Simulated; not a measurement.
# ClH3HfO3 (SMILES [OH][Hf]([OH])([OH])[Cl]): what the fields show

```xyz
8

O    -1.0381    1.3525    0.6833
Hf    0.0703    0.1285   -0.2888
O     1.7010   -0.1794    0.6690
O    -0.8574   -1.5276   -0.5500
Cl    0.5856    1.0695   -2.4112
H    -1.8053    1.7127    1.1155
H     2.3779   -0.0937    1.3320
H    -1.0339   -2.4625   -0.5498
```

Geometry: PBE0-D4/def2-TZVP; core potentials replace the inner electrons of Hf.

Theory: RKS PBE0-D4/def2-TZVPP.

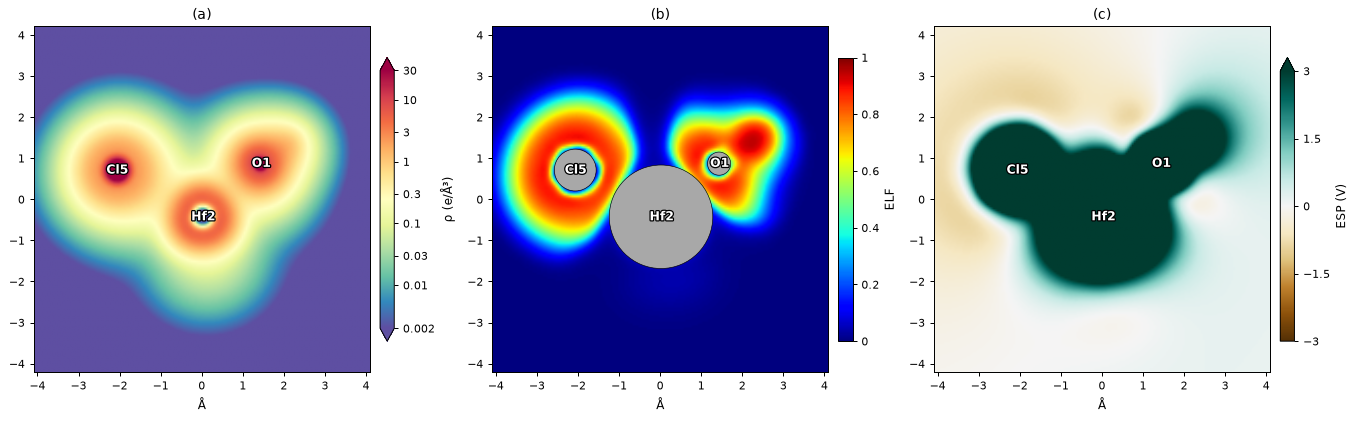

Figure 1. (a) electron density; (b) ELF; (c) electrostatic potential on the plane of atoms O1, Hf2 and Cl5. Grey discs cover the atomic cores in the ELF map.

Question: Describe what can be read from this map.

Answer:
- Atoms in the plane: O, Hf and Cl.
- Hf–O (1.92 Å): ρ is about 0.9 e/Å³ halfway; the ELF peaks at about 0.80 in the valence shell of O, 0.6 Å from its nucleus, and drops to about 0.20 between the two atoms.
- Hf–Cl (2.38 Å): ρ at the midpoint is about 0.57 e/Å³; the ELF peaks at about 0.85 in the valence shell of Cl, 0.8 Å from its nucleus, and is about 0.35 at the midpoint.
- In this plane, outside the dense part of the molecule, the potential is most negative (−0.9 V) near Cl5.

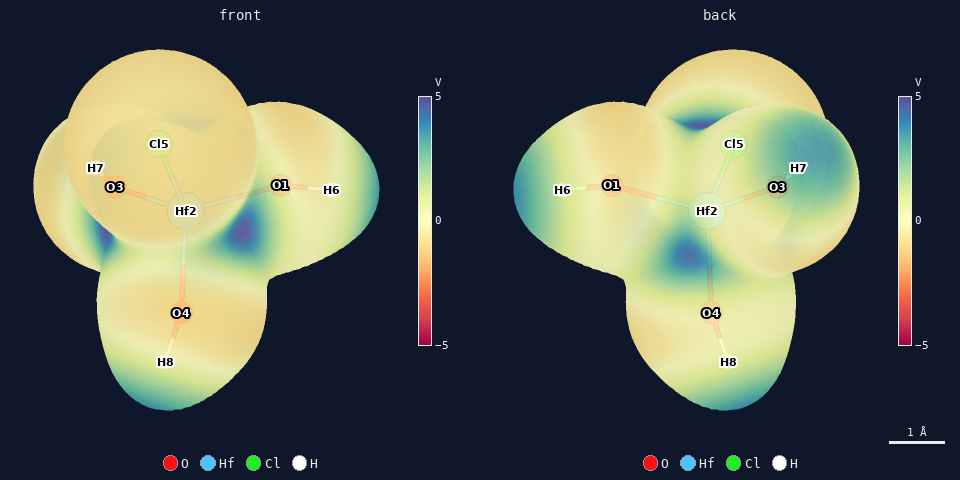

Figure 2. The molecular electrostatic potential painted on the density surface at 0.004 e/bohr³, seen from the front and from behind; the colour scale runs from red (negative) to blue (positive).

Question: Where is the surface potential most negative and most positive?

Answer: The most negative region (about −0.9 V) lies over O1, O3, O4 and Cl5, the most positive (about +4.6 V) over Hf2.

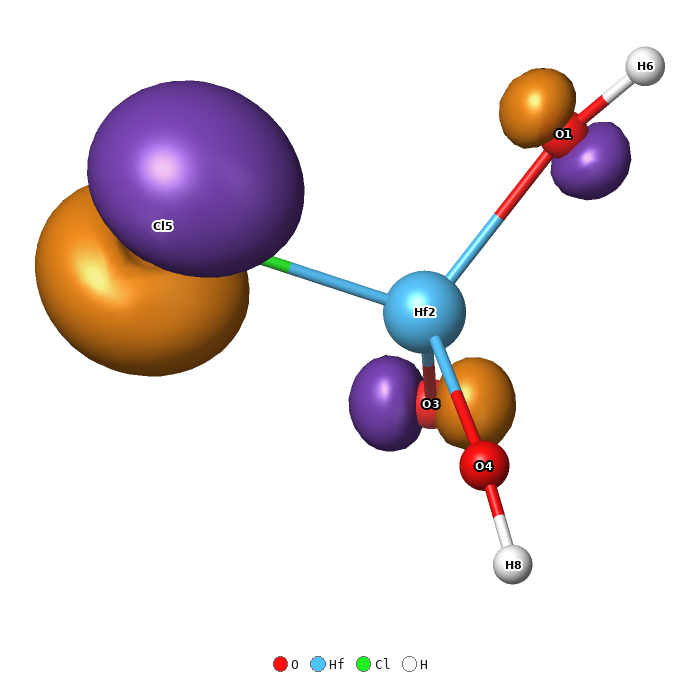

Figure 3. The HOMO at ±0.2 Å⁻³ᐟ² (orange and purple are the two phases), seen at an oblique angle.

Question: Describe this orbital and give its energy.

Answer: By Hirshfeld shares it lies mainly on Cl5 (about 75 %); largely a lone pair of Cl5. It is one of a degenerate set, so its orientation is arbitrary. Its energy is −8.62 eV.

The PBE0-D4/def2-TZVPP single point behind this (8 atoms in its input) took 2.4 s of wall time on 4 threads of Arm Neoverse V2. Command: `dft run in.yaml --threads 4 --pin off --events-out ev --progress --plain --max-ram 10444MiB`. The host was shared, and the program was a development build.
